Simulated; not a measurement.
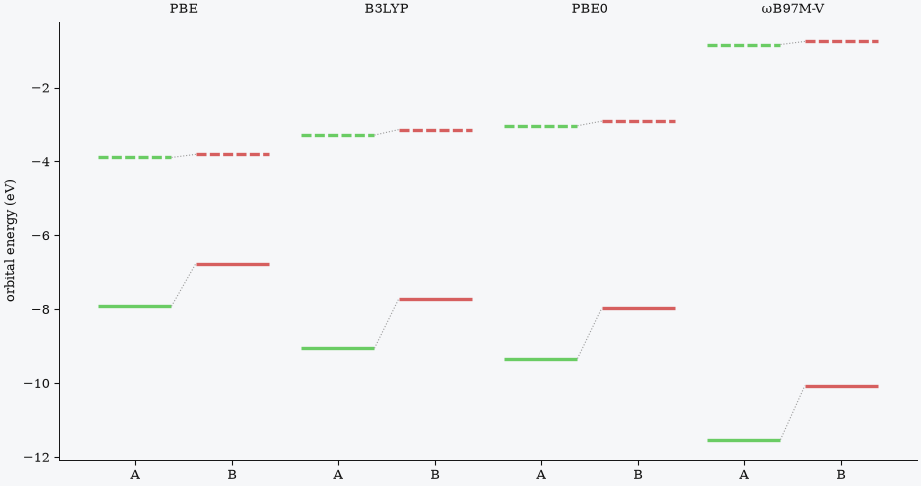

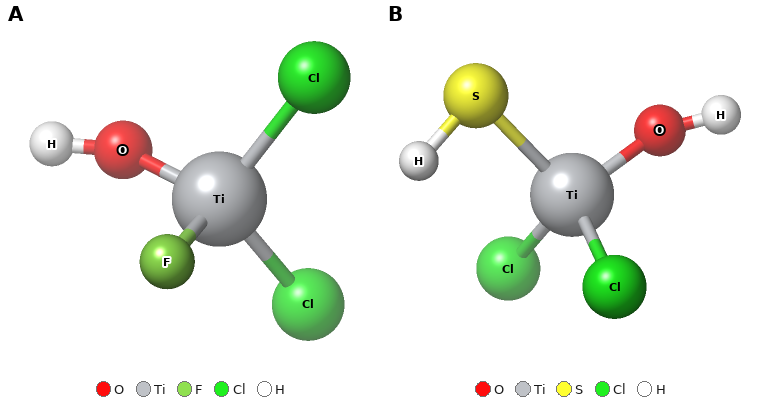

One change: A, TiHOCl₂F (SMILES [OH][Ti]([F])([Cl])[Cl]), becomes B, TiH₂SOCl₂ (SMILES [OH][Ti]([SH])([Cl])[Cl]). F on Ti is replaced by SH. HOMO (solid) and LUMO (dashed) computed in def2-TZVPP at PBE0-D4/def2-TZVP geometries, both minima by their frequencies, gas phase.

**What does the change do to HOMO and LUMO?**

PBE: the HOMO rises by 1.15 eV, the LUMO rises by 0.08 eV, and the separation goes from 4.03 to 2.96 eV. B3LYP: the HOMO rises by 1.34 eV, the LUMO rises by 0.15 eV, and the separation goes from 5.77 to 4.58 eV. PBE0: the HOMO rises by 1.37 eV, the LUMO rises by 0.12 eV, and the separation goes from 6.30 to 5.06 eV. ωB97M-V: the HOMO rises by 1.46 eV, the LUMO rises by 0.08 eV, and the separation goes from 10.70 to 9.32 eV.

**Do the functionals agree on the effect?**

They agree on the direction for both levels; the HOMO shift lies between 1.15 and 1.46 eV and the LUMO shift between 0.08 and 0.15 eV, while the separations themselves differ by up to 6.7 eV between functionals.
